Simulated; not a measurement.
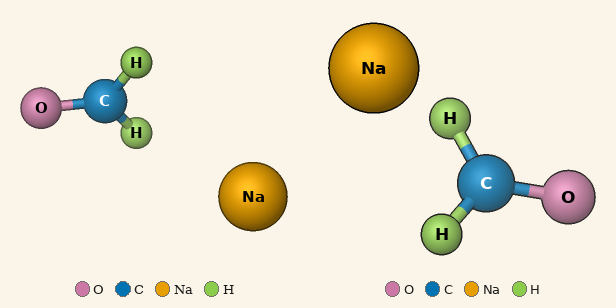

Both panels show the same species.

The species has charge −1 and is a spin singlet. Computed geometry: PBE0-D4/def2-TZVPD optimisation. No frequency run is at hand to confirm it as a minimum.

Identify the structure.

The species is CH₂NaO⁻. Judged by distances it falls into 2 fragments: CH2O, Na. This geometry has Cs symmetry. Coordination: 1 C trigonal planar.

Cost: the PBE0-D4/def2-TZVPD run behind this (5 atoms in its input) took 52 s of wall time on 2 threads of Intel Xeon Platinum 8259CL. The host was shared, so the time is rough. The program was a development build.
